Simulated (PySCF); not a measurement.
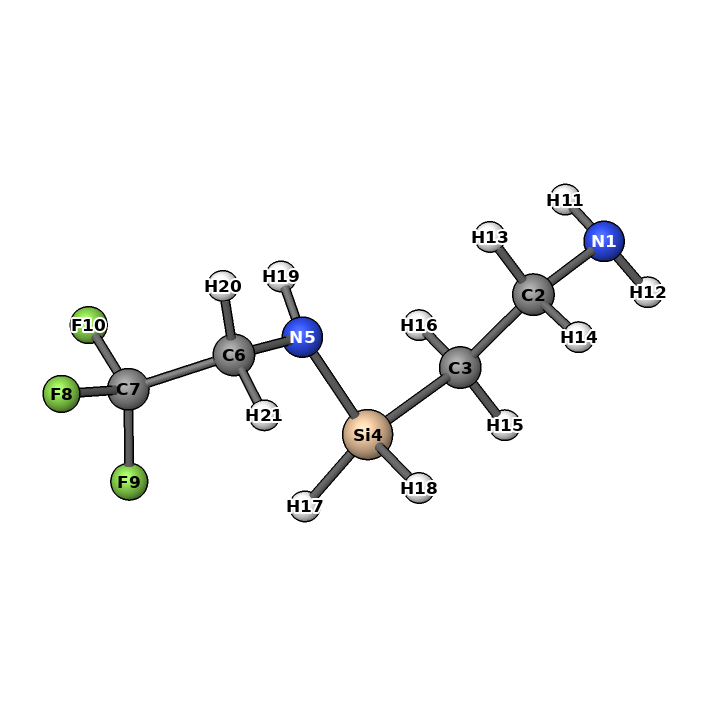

The questions are on isotropic NMR shieldings of the C atoms. The geometry was computed by an optimisation with GFN2-xTB. No frequency run is at hand to confirm it as a minimum. Properties computed with GIAO PBE0/pcSseg-1 NMR shielding, non-relativistic, gas phase (PySCF 2.14.0).

Give the isotropic NMR shieldings of the C atoms atom by atom.

```json
{"atom": "C2", "σ (ppm)": "142.4"}
{"atom": "C3", "σ (ppm)": "160.7"}
{"atom": "C6", "σ (ppm)": "134.9"}
{"atom": "C7", "σ (ppm)": "51.7"}
```

The geometry is semi-empirical. Around Si such bond lengths and angles can be off by a tenth of an ångström or more and by several degrees, and values that hang on the shape move with them.

The PBE0/pcSseg-1 NMR shielding run behind this (21 atoms in its input) took 49 s (wall time) on one thread of Arm Neoverse V2, with a peak memory of 1 GiB. The host was shared, so the time is rough.
